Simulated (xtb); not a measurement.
C$_{2}$H$_{6}$ClFSi: frequency calculation (part 2 of 2)

C$_{2}$H$_{6}$ClFSi, SMILES FCC[SiH2]Cl; GFN2-xTB, ALPB solvent phenol (xtb 6.7.1). The geometry was optimised with GFN2-xTB/ALPB(phenol).

### What the program printed, continued
```
     #   Z          covCN         q      C6AA      α(0)
     1   9 f        0.783    -0.307    12.407     4.161
     2   6 c        3.618     0.106    19.271     6.332
     3   6 c        3.698    -0.169    23.969     7.002
     4  14 si       3.527     0.522    99.095    19.210
     5  17 cl       0.803    -0.338   109.912    16.038
     6   1 h        0.924     0.067     2.119     2.277
     7   1 h        0.924     0.056     2.242     2.341
     8   1 h        0.925     0.062     2.181     2.310
     9   1 h        0.924     0.070     2.086     2.258
    10   1 h        0.919    -0.038     3.820     3.057
    11   1 h        0.920    -0.031     3.650     2.988

 Mol. C6AA /au·bohr⁶  :       1813.199014
 Mol. C8AA /au·bohr⁸  :      61365.961998
 Mol. α(0) /au        :         67.972644

Wiberg/Mayer (AO) data.
largest (>0.10) Wiberg bond orders for each atom

 ---------------------------------------------------------------------------
     #   Z sym  total        # sym  WBO       # sym  WBO       # sym  WBO
 ---------------------------------------------------------------------------
     1   9 f    0.958 --     2 c    0.900
     2   6 c    3.871 --     3 c    1.024     7 h    0.976     6 h    0.970
                             1 f    0.900
     3   6 c    3.977 --     2 c    1.024     8 h    0.980     9 h    0.966
                             4 si   0.890
     4  14 si   3.680 --     5 cl   0.981    11 h    0.892     3 c    0.890
                            10 h    0.889
     5  17 cl   1.084 --     4 si   0.981
     6   1 h    0.996 --     2 c    0.970
     7   1 h    0.997 --     2 c    0.976
     8   1 h    0.996 --     3 c    0.980
     9   1 h    0.995 --     3 c    0.966
    10   1 h    0.999 --     4 si   0.889
    11   1 h    0.999 --     4 si   0.892
 ---------------------------------------------------------------------------

Topologies differ in total number of bonds
Writing topology from bond orders to xtbtopo.mol

molecular dipole:
                 x           y           z       tot (Debye)
 q only:        0.205      -0.590      -1.133
   full:        0.331      -0.256      -1.038       2.845
molecular quadrupole (traceless):
                xx          xy          yy          xz          yz          zz
 q only:       -5.527       3.073       7.660      -4.382      -0.792      -2.133
  q+dip:       -6.221       2.792       6.504      -3.508      -1.052      -0.283
   full:       -6.214       2.970       6.457      -2.906      -1.197      -0.243

           -------------------------------------------------
          |               Frequency Printout                |
           -------------------------------------------------
 projected vibrational frequencies (cm⁻¹)
eigval :       -0.00    -0.00    -0.00     0.00     0.00     0.00
eigval :       23.75   102.46   127.96   255.97   396.64   410.29
eigval :      490.99   568.63   652.18   699.42   744.10   769.11
eigval :      929.17   963.25  1057.73  1154.34  1197.39  1286.35
eigval :     1314.34  1431.21  1444.34  2284.04  2311.09  2949.22
eigval :     2959.55  2991.88  3003.08
 reduced masses (amu)
   1: 20.90   2: 23.29   3: 30.22   4: 17.60   5: 18.07   6: 27.10   7: 22.78   8: 15.50
   9: 19.54  10: 12.39  11: 26.31  12: 13.54  13:  7.99  14:  1.86  15:  5.44  16: 11.68
  17:  2.54  18:  7.15  19: 11.44  20:  4.35  21:  9.23  22:  4.23  23:  2.91  24:  4.12
  25:  3.20  26:  1.88  27:  1.88  28:  2.09  29:  1.62  30:  1.90  31:  1.56  32:  1.93
  33:  1.58
 IR intensities (km·mol⁻¹)
   1:  2.09   2:  0.69   3:  0.46   4:  0.43   5:  0.31   6:  0.22   7:  4.27   8: 11.93
   9:  3.83  10:  4.06  11:116.97  12: 60.31  13: 35.99  14:  5.31  15: 88.58  16:378.31
Molecule has no symmetry elements
It seems to be the C1 point group
  17:170.88  18:129.97  19:133.16  20: 29.43  21: 47.90  22:  5.39  23: 34.04  24:  8.95
  25: 14.95  26:  8.11  27:  2.94  28:289.80  29:135.92  30: 47.08  31: 27.58  32: 31.13
  33: 12.14
 Raman intensities (Ä⁴*amu⁻¹)
   1:  0.00   2:  0.00   3:  0.00   4:  0.00   5:  0.00   6:  0.00   7:  0.00   8:  0.00
   9:  0.00  10:  0.00  11:  0.00  12:  0.00  13:  0.00  14:  0.00  15:  0.00  16:  0.00
  17:  0.00  18:  0.00  19:  0.00  20:  0.00  21:  0.00  22:  0.00  23:  0.00  24:  0.00
  25:  0.00  26:  0.00  27:  0.00  28:  0.00  29:  0.00  30:  0.00  31:  0.00  32:  0.00
  33:  0.00
 output can be read by thermo (or use thermo option).
 writing <g98.out> molden fake output.
 recommended (thermochemical) frequency scaling factor: 1.0
           -------------------------------------------------
          |             Thermodynamic Functions             |
           -------------------------------------------------

c1  symmetry found (for desy threshold:  0.10E+00) used in thermo

          ...................................................
          :                      SETUP                      :
          :.................................................:
          :  # frequencies                          27      :
          :  # imaginary freq.                       0      :
          :  linear?                             false      :
          :  only rotor calc.                    false      :
          :  symmetry                               c1      :
          :  rotational number                       1      :
          :  scaling factor                  1.0000000      :
          :  rotor cutoff                   50.0000000 cm⁻¹ :
          :  imag. cutoff                  -20.0000000 cm⁻¹ :
          :.................................................:

    mode    ω/cm⁻¹     T·S(HO)/kcal·mol⁻¹    T·S(FR)/kcal·mol⁻¹   T·S(vib)
   ------------------------------------------------------------------------
       1     23.75    -1.87629 (  4.84%)    -1.27628 ( 95.16%)    -1.30534
       2    102.46    -1.01581 ( 94.63%)    -0.84383 (  5.37%)    -1.00658
       3    127.96    -0.88743 ( 97.72%)    -0.77802 (  2.28%)    -0.88494
       4    255.97    -0.50360 ( 99.85%)    -0.57270 (  0.15%)    -0.50370
   ------------------------------------------------------------------------

   temp. (K)  partition function   enthalpy   heat capacity  entropy
                                   cal/mol     cal/K/mol   cal/K/mol   J/K/mol
 298.15  VIB   138.                 2777.243     17.224     17.153
         ROT  0.254E+06              888.752      2.981     27.716
         INT  0.351E+08             3665.995     20.205     44.868
         TR   0.116E+28             1481.254      4.968     40.054
         TOT                        5147.2492    25.1734    84.9221   355.3142

       T/K    H(0)-H(T)+PV         H(T)/Eh          T*S/Eh         G(T)/Eh
   ------------------------------------------------------------------------
    298.15    0.820266E-02    0.822852E-01    0.403492E-01    0.419360E-01
   ------------------------------------------------------------------------

         :::::::::::::::::::::::::::::::::::::::::::::::::::::
         ::                  THERMODYNAMIC                  ::
         :::::::::::::::::::::::::::::::::::::::::::::::::::::
         :: total free energy         -18.364152792888 Eh   ::
         ::.................................................::
         :: total energy              -18.406088779616 Eh   ::
         :: zero point energy           0.074082567453 Eh   ::
         :: G(RRHO) w/o ZPVE           -0.032146580725 Eh   ::
         :: G(RRHO) contrib.            0.041935986728 Eh   ::
         :::::::::::::::::::::::::::::::::::::::::::::::::::::

           -------------------------------------------------
          | TOTAL ENERGY              -18.406088779616 Eh   |
          | TOTAL ENTHALPY            -18.323803548403 Eh   |
          | TOTAL FREE ENERGY         -18.364152792888 Eh   |
          | GRADIENT NORM               0.000034651873 Eh/α |
          | HOMO-LUMO GAP               5.797715390546 eV   |
           -------------------------------------------------

------------------------------------------------------------------------
 unit  open   action     filename
   10 false : read       input.inp
   10 false : read       coord
   10 false : read       input.inp
   10 false : read       [file]
   10 false : written    hessian
   10 false : written    charges
   10 false : written    wbo
   10 false : written    xtbtopo.mol
   10 false : written    vibspectrum
   10  true : written    g98.out
   11 false : written    xtbrestart

------------------------------------------------------------------------
------------------------------------------------------------------------
 total:
 *  cpu-time:     0 d,  0 h,  0 min,  0.610 sec
 * ratio c/w:     1.000 speedup
 SCF:
 *  cpu-time:     0 d,  0 h,  0 min,  0.012 sec
 * ratio c/w:     1.000 speedup
 analytical hessian:
 *  cpu-time:     0 d,  0 h,  0 min,  0.583 sec
 * ratio c/w:     1.000 speedup
```

### File vibspectrum
```
$vibrational spectrum
#  mode     symmetry     wave number   IR intensity    selection rules
#                         cm**(-1)      (km*mol⁻¹)        IR
     1                      -0.00         0.00000          -
     2                      -0.00         0.00000          -
     3                      -0.00         0.00000          -
     4                       0.00         0.00000          -
     5                       0.00         0.00000          -
     6                       0.00         0.00000          -
     7        a             23.75         4.27215         YES
     8        a            102.46        11.92887         YES
     9        a            127.96         3.82750         YES
    10        a            255.97         4.05605         YES
    11        a            396.64       116.96552         YES
    12        a            410.29        60.31450         YES
    13        a            490.99        35.98803         YES
    14        a            568.63         5.30616         YES
    15        a            652.18        88.57956         YES
    16        a            699.42       378.31419         YES
    17        a            744.10       170.88161         YES
    18        a            769.11       129.96795         YES
    19        a            929.17       133.16008         YES
    20        a            963.25        29.43057         YES
    21        a           1057.73        47.90398         YES
    22        a           1154.34         5.38909         YES
    23        a           1197.39        34.03721         YES
    24        a           1286.35         8.95385         YES
    25        a           1314.34        14.94660         YES
    26        a           1431.21         8.11300         YES
    27        a           1444.34         2.94426         YES
    28        a           2284.04       289.79559         YES
    29        a           2311.09       135.91999         YES
    30        a           2949.22        47.08078         YES
    31        a           2959.55        27.58079         YES
    32        a           2991.88        31.12648         YES
    33        a           3003.08        12.13646         YES
$end
```

### Standard error
```
normal termination of xtb
```

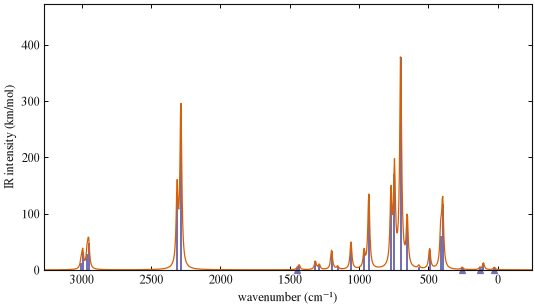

Figure 1. Harmonic infrared spectrum, unscaled: sticks (degenerate modes added up, dark ones marked on the axis) with a Lorentzian envelope of 16 cm⁻¹ full width, scaled to the tallest stick. 27 modes from 24 to 3003 cm⁻¹, none imaginary. The strongest line is at 699 cm⁻¹ (378 km/mol).

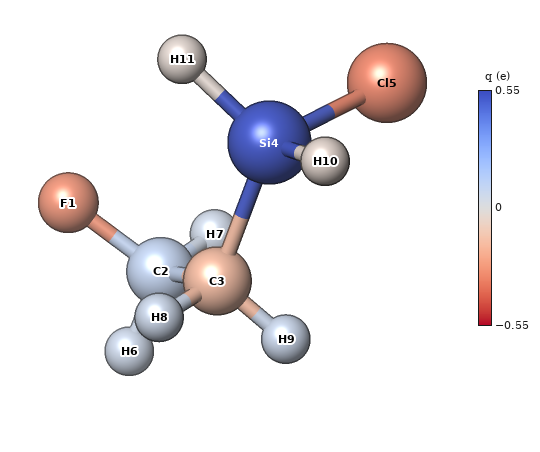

Figure 2. Mulliken charges, as the colour of each atom (ball-and-stick view, seen at an oblique angle; atoms are numbered from 1 in the order of the input). By element: F −0.31, C −0.17 to +0.11, Si +0.52, Cl −0.34 and H −0.04 to +0.07 e.

This output came from the following input.

### Input (coord)
```
$coord
     -3.335215431875      1.974442546793      0.415324007670  f
     -0.912208594879      2.438786050136     -0.500418375062  c
      0.293209905497     -0.001644061728     -1.408299497116  c
      0.647420170297     -2.497632121657      1.178414314055  si
      3.022238991114     -1.060570992924      3.893799577053  cl
     -1.150559750978      3.813524011279     -2.025559638464  h
      0.129805287501      3.287084107480      1.069074760485  h
     -0.850679112262     -0.765660333915     -2.941717760944  h
      2.131743349407      0.483921065994     -2.202116750288  h
      1.888856850608     -4.725430249978      0.129332855969  h
     -1.741231445753     -3.054553307845      2.430886994935  h
$end
```

### File input.inp
```
$scc
   broydamp=0.8
$end
```

Command:
```bash
xtb coord --hess --chrg 0 --alpb phenol -v --input input.inp --parallel 1 > xtb.out 2> xtb.err
```

### Summary

| quantity | value |
| --- | --- |
| outcome | converged |
| electrons treated | 32 |
| total energy | −18.406089 hartree |
| dispersion energy | −0.006591 hartree |
| solvation energy | −0.010860 hartree |
| basis functions | 38 |
| HOMO | −11.34 eV |
| LUMO | −5.54 eV |
| zero-point energy | 0.074083 hartree |
| dipole moment | 2.84 D |
| wavenumbers, lowest and highest | 24 and 3003 cm⁻¹ |
| hardware | 1 thread of AMD EPYC (Zen 3), 176 GiB of memory available, shared host |
| wall time | 0.65 s |
| peak memory | 0.069 GiB |

### Notes

Settings noted for this run: method = gfn2-xtb; task = frequencies; x = {"broyden_damping": 0.8}; geo = {"prev": 1}; partner = base; sm = ALPB; solvent = phenol.
